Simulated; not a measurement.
# Al2H5NO: what the fields show

The calculation's input:

```
crystal:
  periodic: [false, false, false]
  atoms:
    - {symbol: Al, position_ang: [0.254170, -1.394101, 1.066233]}
    - {symbol: Al, position_ang: [0.100132, 0.798305, -0.527912]}
    - {symbol: N, position_ang: [1.278759, -0.604367, -0.100755]}
    - {symbol: O, position_ang: [-1.012735, -0.150083, 0.808698]}
    - {symbol: H, position_ang: [0.073208, -2.584934, 2.077582]}
    - {symbol: H, position_ang: [-1.892347, 0.046613, 1.142574]}
    - {symbol: H, position_ang: [2.204285, -0.791099, -0.466216]}
    - {symbol: H, position_ang: [0.410965, 2.246506, 0.078033]}
    - {symbol: H, position_ang: [-0.684757, 0.717091, -1.920167]}
basis:
  gaussian:
    orbitals: def2-TZVPD
hamiltonian:
  xc: {name: PBE0}
output:
  forces: true
  orbitals: {seedname: orbitals}
```

Launched as:

```sh
dft run input.yaml --threads 1 --pin off --max-ram 2610MiB --events-out events.jsonl --progress --plain --runs-dir runs
```

Geometry: r2SCAN-D4/def2-SVP.

These are results of an electronic-structure code, isolated molecule in a Gaussian basis; Kohn-Sham density functional theory, functional PBE0, not measurements.

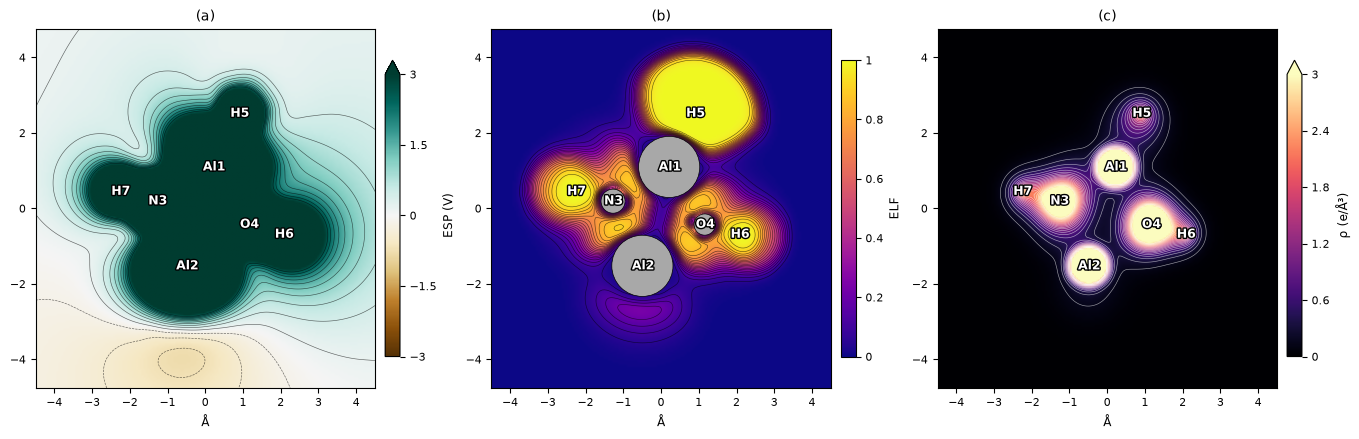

Figure 1. (a) electrostatic potential; (b) electron localisation function; (c) total electron density on the plane of atoms Al1, O4 and Al2. Grey discs cover the atomic cores in the ELF map.

**What does the map show?**

Atoms in the plane: Al, N, O and H. Al–N (1.74 Å): the density is about 0.9 e/Å³ at the midpoint; the ELF peaks at about 0.85 in the valence shell of N, 0.7 Å from its nucleus, and is about 0.60 at the midpoint. Al–O (1.79 Å): ρ at the midpoint is about 0.69 e/Å³; the ELF peaks at about 0.90 in the valence shell of O, 0.6 Å from its nucleus, and is about 0.45 at the midpoint. O–H (0.96 Å): ρ at the midpoint is about 3.8 e/Å³; the ELF climbs to about 1 towards the hydrogen, as it does in any bond to H (a covalent bond by its length). Al–N (1.88 Å): the density is about 0.69 e/Å³ at the midpoint; the ELF peaks at about 0.90 in the valence shell of N, 0.7 Å from its nucleus, and is about 0.70 at the midpoint. Al–O (1.98 Å): ρ at the midpoint is about 0.45 e/Å³; the ELF peaks at about 0.90 in the valence shell of O, 0.6 Å from its nucleus, and is about 0.50 at the midpoint. In this plane, outside the dense part of the molecule, the potential is most negative (−0.8 V) near H9, which lies off the plane.

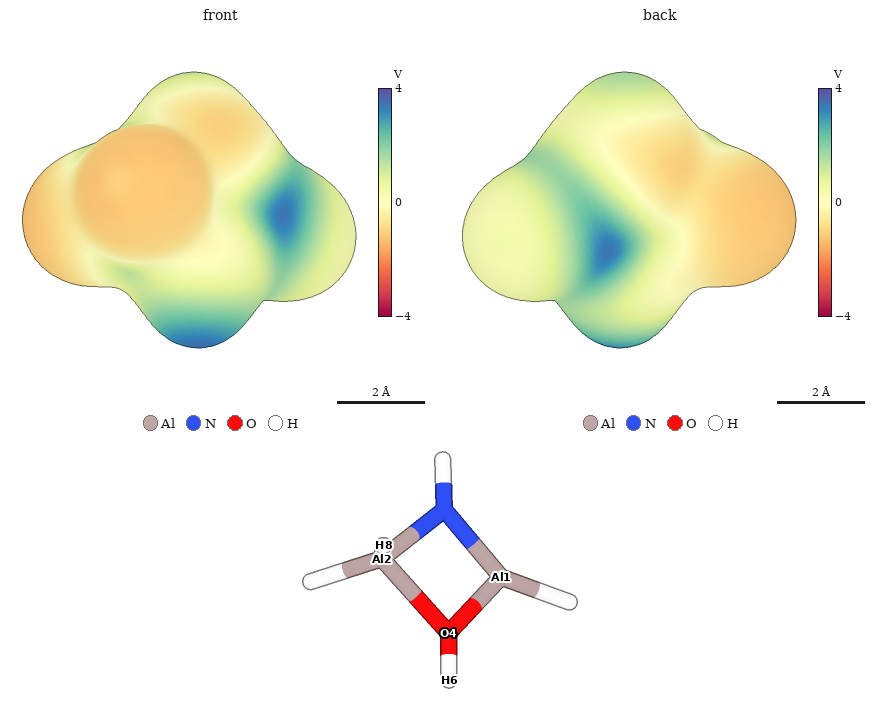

Figure 2. The molecular electrostatic potential painted on the density surface at 0.002 e/bohr³, seen from the front and from behind; red is negative and blue positive. The bare structure is drawn below in the same view.

**Where is the surface potential most negative and most positive?**

The most negative region (about −1.2 V, or −28 kcal/mol for a unit charge) lies over H8 and H9, the most positive (about +3.4 V, or +78 kcal/mol for a unit charge) over Al1 and H6.

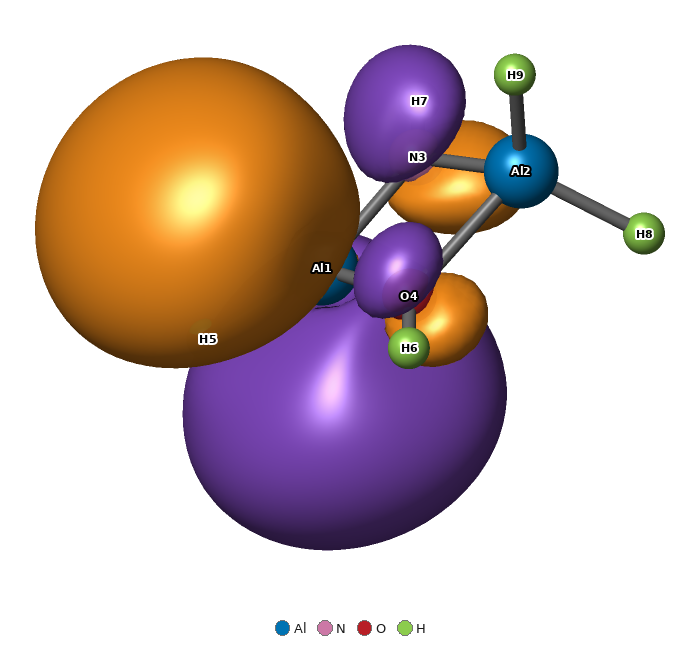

Figure 3. One frontier orbital at ±0.06 Å⁻³ᐟ² (orange and purple are the two phases), seen at an oblique angle.

**Which orbital is it: HOMO or LUMO?**

The LUMO, at −0.77 eV. It lies mainly on Al1 (about 75 %), H5 (about 10 %) and N3 (about 5 %).

Cost: the run behind this (9 atoms in its input) needed 12 s of wall time on one thread of Arm Neoverse V1. The host was shared, so the time is rough. The program was a development build.
